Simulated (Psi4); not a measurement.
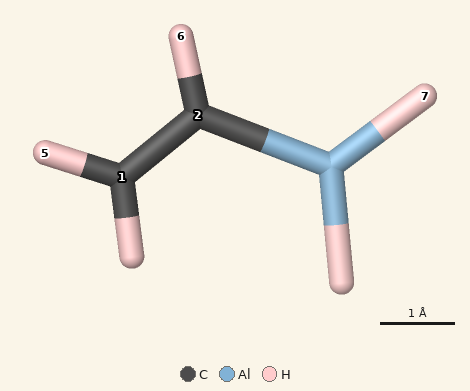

The input geometry (stick view, seen on its broad side; atoms are numbered from 1 in the order of the input). Sticks mark near contacts. Bond lengths as drawn: Al–C 1.94 Å, Al–H 1.59 Å, C–C 1.34 Å and C–H 1.09 Å.

C₂H₅Al: excited-state calculation (part 1 of 2)

System: C₂H₅Al, SMILES C=[CH][AlH2].
Method: EOM-CC2/def2-SVP, RHF (Psi4 1.11).

The geometry comes from this level: PBE0-D4/def2-TZVP.

Input file (job.dat)
```
memory 1.6 GB

molecule {
  0 1
  C     -1.029900     0.829200    -0.357000
  C      0.199000     0.651000     0.138100
  Al     0.930800    -1.139300     0.262000
  H     -1.636900    -0.008600    -0.695500
  H     -1.495000     1.809300    -0.451900
  H      0.735600     1.546100     0.452700
  H      2.384000    -1.417900     0.837700
  H      0.004400    -2.327000    -0.241900
  symmetry c1
}

set puream true
set scf_type pk
set num_frozen_docc 7
set d_convergence 1e-08
set e_convergence 1e-08
set roots_per_irrep [2]

E, wfn = energy('eom-cc2/def2-SVP', return_wfn=True)
```

Run on 1 thread of Intel Xeon @ 2.50GHz (Skylake/Cascade Lake), 96 GiB of memory available, shared host.

Run as:
```bash
psi4 -n 1 job.dat job.out
```

Log
```
Psi4 1.11 release

   => Loading Basis Set <=

    Name: DEF2-SVP
    Role: ORBITAL
    Keyword: BASIS

         ---------------------------------------------------------
                                   SCF
                              RHF Reference
                        1 Threads,   1525 MiB Core
         ---------------------------------------------------------

  ==> Geometry <==

    Molecular point group: c1
    Full point group: C1

    Geometry (in Angstrom), charge = 0, multiplicity = 1:

       Center              X                  Y                   Z               Mass
    ------------   -----------------  -----------------  -----------------  -----------------
         C           -1.300079845234     1.068020483569    -0.434519417176    12.000000000000
         C           -0.071179845234     0.889820483569     0.060580582824    12.000000000000
         AL           0.660620154766    -0.900479516431     0.184480582824    26.981538530000
         H           -1.907079845234     0.230220483569    -0.773019417176     1.007825032230
         H           -1.765179845234     2.048120483569    -0.529419417176     1.007825032230
         H            0.465420154766     1.784920483569     0.375180582824     1.007825032230
         H            2.113820154766    -1.179079516431     0.760180582824     1.007825032230
         H           -0.265779845234    -2.088179516431    -0.319419417176     1.007825032230

  Running in c1 symmetry.

  Rotational constants: A =      1.26349  B =      0.17997  C =      0.15753 [cm^-1]
  Rotational constants: A =  37878.53679  B =   5395.31568  C =   4722.63732 [MHz]
  Nuclear repulsion =   84.079719549850168

  Charge       = 0
  Multiplicity = 1
  Electrons    = 30
  Nalpha       = 15
  Nbeta        = 15

  ==> Algorithm <==

  SCF Algorithm Type is PK.
  DIIS enabled.
  MOM disabled.
  Fractional occupation disabled.
  Guess Type is SAD.
  Energy threshold   = 1.00e-08
  Density threshold  = 1.00e-08
  Integral threshold = 1.00e-12

  ==> Primary Basis <==

  Basis Set: DEF2-SVP
    Blend: DEF2-SVP
    Number of shells: 35
    Number of basis functions: 71
    Number of Cartesian functions: 74
    Spherical Harmonics?: true
    Max angular momentum: 2

  ==> Integral Setup <==

  Using in-core PK algorithm.
   Calculation information:
      Number of atoms:                   8
      Number of AO shells:              35
      Number of primitives:             67
      Number of atomic orbitals:        74
      Number of basis functions:        71

      Integral cutoff                 1.00e-12
      Number of threads:                 1

  Performing in-core PK
  Using 6535692 doubles for integral storage.
  We computed 188338 shell quartets total.
  Whereas there are 198765 unique shell quartets.

  ==> DiskJK: Disk-Based J/K Matrices <==

    J tasked:                  Yes
    K tasked:                  Yes
    wK tasked:                  No
    Memory [MiB]:             1144
    Schwarz Cutoff:          1E-12

  Minimum eigenvalue in the overlap matrix is 3.4796113927E-03.
  Reciprocal condition number of the overlap matrix is 6.5769070572E-04.
    Using symmetric orthogonalization.

  ==> Pre-Iterations <==

  SCF Guess: Superposition of Atomic Densities via on-the-fly atomic UHF (no occupation information).

   -------------------------
    Irrep   Nso     Nmo
   -------------------------
     A         71      71
   -------------------------
    Total      71      71
   -------------------------

  ==> Iterations <==

                        Total Energy        Delta E     RMS |[F,P]|

   @RHF iter SAD:  -319.42326461750645   -3.19423e+02   0.00000e+00
   @RHF iter   1:  -320.32464126253626   -9.01377e-01   4.49215e-03 ADIIS/DIIS
   @RHF iter   2:  -320.37985162386065   -5.52104e-02   1.98766e-03 ADIIS/DIIS
   @RHF iter   3:  -320.39106086662281   -1.12092e-02   3.50805e-04 ADIIS/DIIS
   @RHF iter   4:  -320.39161561589259   -5.54749e-04   1.05580e-04 ADIIS/DIIS
   @RHF iter   5:  -320.39164966008042   -3.40442e-05   1.89395e-05 DIIS
   @RHF iter   6:  -320.39165163004787   -1.96997e-06   3.10561e-06 DIIS
   @RHF iter   7:  -320.39165169644554   -6.63977e-08   6.73726e-07 DIIS
   @RHF iter   8:  -320.39165170010193   -3.65640e-09   1.47308e-07 DIIS
   @RHF iter   9:  -320.39165170032743   -2.25498e-10   3.02979e-08 DIIS
   @RHF iter  10:  -320.39165170033692   -9.49285e-12   6.75066e-09 DIIS
  Energy and wave function converged.

  ==> Post-Iterations <==

    Orbital Energies [Eh]
    ---------------------

    Doubly Occupied:

       1A    -58.440117     2A    -11.249922     3A    -11.211042
       4A     -4.877391     5A     -3.196281     6A     -3.192941
       7A     -3.192716     8A     -1.016581     9A     -0.763539
      10A     -0.634129    11A     -0.574673    12A     -0.523410
      13A     -0.424148    14A     -0.415871    15A     -0.381667

    Virtual:

      16A      0.049106    17A      0.144197    18A      0.163407
      19A      0.169468    20A      0.197856    21A      0.221738
      22A      0.247501    23A      0.274156    24A      0.303482
      25A      0.419687    26A      0.486779    27A      0.504549
      28A      0.545839    29A      0.596358    30A      0.604559
      31A      0.640869    32A      0.648658    33A      0.657609
      34A      0.700972    35A      0.750205    36A      0.799456
      37A      0.835809    38A      0.851847    39A      0.889598
      40A      0.894133    41A      0.931625    42A      0.966089
      43A      1.067291    44A      1.125534    45A      1.152640
      46A      1.357114    47A      1.450359    48A      1.528698
      49A      1.759786    50A      1.806596    51A      1.820441
      52A      1.852916    53A      1.882812    54A      1.939551
      55A      1.942517    56A      2.006542    57A      2.099172
      58A      2.114545    59A      2.189301    60A      2.287039
      61A      2.329141    62A      2.367394    63A      2.470945
      64A      2.626591    65A      2.627576    66A      2.726435
      67A      2.781811    68A      3.096373    69A      3.129740
      70A      3.338681    71A      3.559347

    Final Occupation by Irrep:
              A
    DOCC [    15 ]
    NA   [    15 ]
    NB   [    15 ]

  @RHF Final Energy:  -320.39165170033692

   => Energetics <=

    Nuclear Repulsion Energy =             84.0797195498501679
    One-Electron Energy =                -608.7538861039635094
    Two-Electron Energy =                 204.2825148537763766
    Total Energy =                       -320.3916517003369222

Computation Completed

Properties will be evaluated at   0.000000,   0.000000,   0.000000 [a0]

Properties computed using the SCF density matrix

 Multipole Moments:

 ------------------------------------------------------------------------------------
     Multipole            Electronic (a.u.)      Nuclear  (a.u.)        Total (a.u.)
 ------------------------------------------------------------------------------------

 L = 1.  Multiply by 2.5417464519 to convert [e a0] to [Debye]
 Dipole X            :          1.7027966           -1.8865048           -0.1837082
 Dipole Y            :         -1.2974176            1.5813502            0.2839326
 Dipole Z            :          0.5787379           -0.6271671           -0.0484292
 Magnitude           :                                                    0.3416311

 ------------------------------------------------------------------------------------

	total time  =          2 seconds =       0.03 minutes
 MINTS: Wrapper to libmints.

   Calculation information:
      Number of threads:                 1
      Number of atoms:                   8
      Number of AO shells:              35
      Number of SO shells:              35
      Number of primitives:             67
      Number of atomic orbitals:        74
      Number of basis functions:        71

      Number of irreps:                  1
      Integral cutoff                 1.00e-12
      Number of functions per irrep: [  71 ]

 OEINTS: Overlap, kinetic, potential, dipole, and quadrupole integrals
         stored in file 35.

      Computing two-electron integrals...done
      Computed 3029628 non-zero two-electron integrals.
        Stored in file 33.

	Wfn Parameters:
	--------------------
	Wavefunction         = CC2
	Number of irreps     = 1
	Number of MOs        = 71
	Number of active MOs = 64
	AO-Basis             = NONE
	Semicanonical        = false
	Reference            = RHF
	Print Level          = 1

	IRREP	# MOs	# FZDC	# DOCC	# SOCC	# VIRT	# FZVR
	-----	-----	------	------	------	------	------
	 A	   71	    7	    8	    0	    56	    0
	Transforming integrals...
	IWL integrals will be deleted.
	(OO|OO)...
	Presorting SO-basis two-electron integrals.
	Sorting File: SO Ints (nn|nn) nbuckets = 1
	Constructing frozen core operators
	Starting first half-transformation.
	Sorting half-transformed integrals.
	First half integral transformation complete.
	Starting second half-transformation.
	Two-electron integral transformation complete.
	(OO|OV)...
	Starting second half-transformation.
	Two-electron integral transformation complete.
	(OO|VV)...
	Starting second half-transformation.
	Two-electron integral transformation complete.
	(OV|OO)...
	Starting first half-transformation.
	Sorting half-transformed integrals.
	First half integral transformation complete.
	Starting second half-transformation.
	Two-electron integral transformation complete.
	(OV|OV)...
	Starting second half-transformation.
	Two-electron integral transformation complete.
	(OV|VV)...
	Starting second half-transformation.
	Two-electron integral transformation complete.
	(VV|OO)...
	Starting first half-transformation.
	Sorting half-transformed integrals.
	First half integral transformation complete.
	Starting second half-transformation.
	Two-electron integral transformation complete.
	(VV|OV)...
	Starting second half-transformation.
	Two-electron integral transformation complete.
	(VV|VV)...
	Starting second half-transformation.
	Two-electron integral transformation complete.
	Frozen core energy     =   -360.27028058292723

	Size of irrep 0 of <ab|cd> integrals:      9.834 (MW) /     78.676 (MB)
	Total:                                     9.834 (MW) /     78.676 (MB)

	Size of irrep 0 of <ia|bc> integrals:      1.405 (MW) /     11.239 (MB)
	Total:                                     1.405 (MW) /     11.239 (MB)

	Size of irrep 0 of tijab amplitudes:       0.201 (MW) /      1.606 (MB)
	Total:                                     0.201 (MW) /      1.606 (MB)

	Nuclear Rep. energy          =     84.07971954985017
	SCF energy                   =   -320.39165170033692
	One-electron energy          =    -78.93414603919547
	Two-electron energy          =     34.73305537193491
	Reference energy             =   -320.39165170033760

	total time  =          2 seconds =       0.03 minutes
            **************************
            *                        *
            *        CCENERGY        *
            *                        *
            **************************

    Nuclear Rep. energy (wfn)     =   84.079719549850168
    SCF energy          (wfn)     = -320.391651700336922
    Reference energy    (file100) = -320.391651700337604
```

Timing: the Psi4 run behind this (8 atoms in its input) took 15 s of wall time on one thread of Intel Xeon Platinum 8259CL (Skylake/Cascade Lake). The machine was shared, so the time is rough.
